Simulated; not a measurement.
# C2H8N2O2W (W(NH)2(OMe)2): what the fields show

```xyz
15

W     0.1453    0.0917    0.1611
N    -0.0447    0.6717    1.8239
H     0.2257    1.0748    2.7233
N     1.8421    0.2691   -0.3180
H     2.8277    0.5132   -0.1989
O    -0.9341    1.1420   -1.0029
C    -1.0083    2.4567   -1.4927
H    -0.0514    2.7656   -1.9717
H    -1.2434    3.1777   -0.6773
H    -1.8160    2.5162   -2.2538
O    -0.3390   -1.7476    0.0842
C     0.0277   -2.9736    0.6638
H     1.0868   -3.2286    0.4327
H    -0.6218   -3.7779    0.2558
H    -0.0966   -2.9511    1.7704
```

Geometry: PBE-D4/def2-SVP; core potentials replace the inner electrons of W.

These are results of RKS PBE0-D4/def2-TZVP, not measurements.

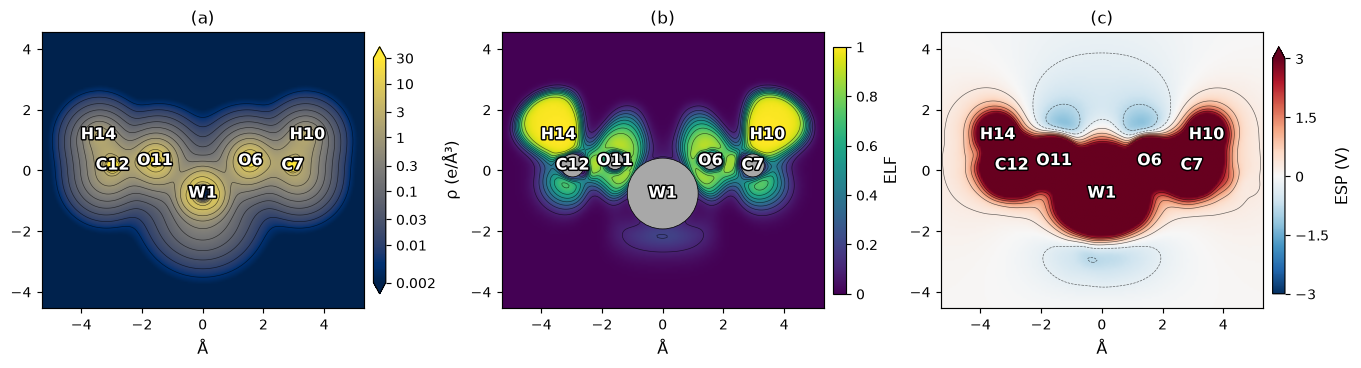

Figure 1. (a) electron density; (b) ELF; (c) electrostatic potential on the plane of atoms O11, C12 and H14. Grey discs cover the atomic cores in the ELF map.

Read the bonding off the picture.

The section cuts through W, O, C and H sites.
C–O (1.40 Å): ρ is about 2 e/Å³ halfway, with its minimum of 1.7 e/Å³ about 0.5 Å from C; the ELF peaks at about 0.90 between the atoms, as expected for a shared but strongly polarised pair.
W–O (1.90 Å): ρ is about 1 e/Å³ halfway; the ELF peaks at about 0.80 in the valence shell of O, 0.5 Å from its nucleus, and drops to about 0.25 between the two atoms.
C–H (1.11 Å): ρ is about 2 e/Å³ halfway; the ELF climbs to about 1 towards the hydrogen, as it does in any bond to H; a covalent bond by its length.
Outside the dense part of the molecule the potential is most negative (−1.2 V) near O11.

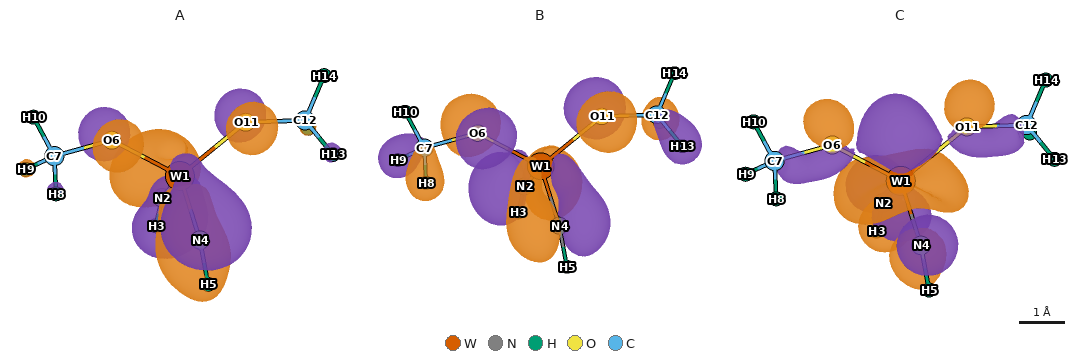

Figure 2. Three frontier orbitals at ±0.1 Å⁻³ᐟ² (orange and purple are the two phases), in no order.

Which picture is the HOMO−1, the HOMO and the LUMO?

B is the HOMO−1 (−7.48 eV). By Hirshfeld shares it lies mainly on N2 (about 25 %), O6 (about 20 %), O11 (about 20 %), N4 (about 15 %) and W1 (about 10 %); largely a combination of lone pairs on N2, O6, O11 and N4. A is the HOMO (−7.05 eV). It lies mainly on N2 (about 35 %), N4 (about 30 %), W1 (about 10 %), O6 (about 5 %) and O11 (about 5 %); largely a combination of lone pairs on N2, N4, O6 and O11. C is the LUMO (−0.80 eV). By Hirshfeld shares it lies mainly on W1 (about 55 %), N4 (about 10 %), N2 (about 10 %), O11 (about 10 %) and O6 (about 10 %).

What is the HOMO–LUMO gap?

6.25 eV between the orbital energies.

Run time: the PBE0-D4/def2-TZVP single point behind this (15 atoms in its input) needed 5.5 s of wall time on 4 threads of Arm Neoverse V2. The command was `dft run in.yaml --threads 4 --pin off --events-out ev --progress --plain --max-ram 8704MiB`. The host was shared, and the program was a development build.
